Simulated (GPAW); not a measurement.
# In chain with a Cu atom bridging one bond: current against bias, fitted and tested on a withheld row

System: In chain with a Cu atom bridging one bond, 12 In and 1 Cu in the cell. Cell as run: a = 9.000, b = 9.000, c = 35.600 Å, angles 90.0, 90.0, 90.0°, 13 atoms. From the study “Ballistic transport through an In chain with a Cu atom bridging one bond, from relaxation to T(E)”.

Method: GPAW LCAO, PAW setups; relaxation of the junction within the symmetry of its start, lead ends held; GPAW LCAO, PAW setups; Landauer transmission from Green's functions with principal layers (ASE), zero bias (GPAW 26.7.0). Settings shared by all rows: DZP basis, PBE, grid spacing 0.2 Å, smearing width 0.1 eV, energies (-2, 2, 0.025) eV, broadening 0.0001 eV, 1×1×2 SCF mesh, 13 k-points along the leads, period 8.85 Å, temperature 300 K. The leads kept an estimated spacing and the cell its length, so the junction may be under some tension or compression. The geometry comes from the orbital basis, which tends to overbind, and kept the symmetry of the start, so a structure of lower symmetry may lie lower. The run had no spin polarisation, so a magnetic state, which chains and small molecules with open shells often have, wasn't tested. Spin-orbit coupling is left out, which matters for the heavy atoms here. The currents use the zero-bias T(E) throughout, which holds only while the bias is small against the distance to the nearest feature.

Current through one cell, from the zero-bias transmission. not self-consistent under bias; the bias window is split evenly.

Results; the value marked ? is withheld:

```tsv
bias (V)	current (μA)
0.1	16.7
0.2	33.1
0.5	75.8
1	139.7
1.5	?
2	263.8
```

Fit the rows given and predict the current at bias = 1.5 V.

**Law.** With a transmission fixed at zero bias and a window split evenly, the current is odd in the bias: the first term is the conductance and the next ones follow the change of the transmission across the window. In symbols, I = c1 V + c3 V³ + c5 V⁵, with current in μA.

**Fit.** Least squares on 5 rows gives c1 = 159.335, c3 = -24.079 and c5 = 4.3052.

```tsv
bias (V)	computed	fit	computed − fit
0.1	16.7	15.91	0.79
0.2	33.1	31.68	1.42
0.5	75.8	76.79	-0.99
1	139.7	139.56	0.14
2	263.8	263.80	0.00
```

In this fit the linear term is a conductance of 2.06 G₀ (G₀ = 77.48 μS).

**Prediction.** At bias = 1.5 V the law predicts 190.43 μA. The computed value is 203.6 μA, 13.17 above the prediction (6.9 % of it). The row lies between fitted rows, so this is an interpolation. The miss is 15 times the rms residual of the fit, 0.86.

So the prediction fails: the law follows the fitted rows but not this one.

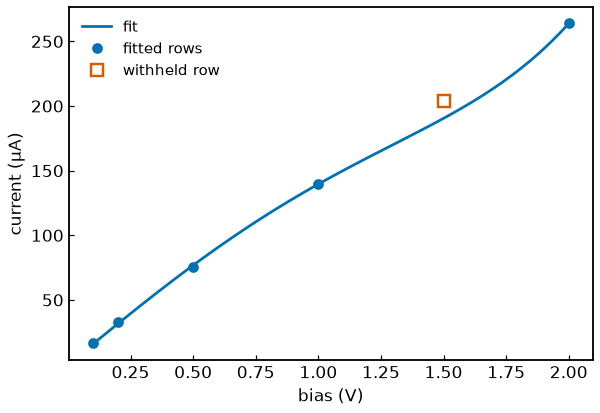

The rows, the fitted law and the withheld row.

Run time: 81 s on 1 thread of Intel Xeon Platinum 8375C at 2.90GHz (Ice Lake), shared host (GPAW, transmission, PBE, LCAO, In12Cu, 13 atoms, k-mesh 1×1×2, basis dzp, transverse mesh 1×1).

[Logs are printed without paths, hosts, clocks, repeated set-up lines and the standing remarks that a program may print on its own settings, such as how far it seeks lower states.]

[Hosts, paths, dates, database ids (printed as entryN), source tags and the programs' standing remarks are cut or masked in the printed files.]
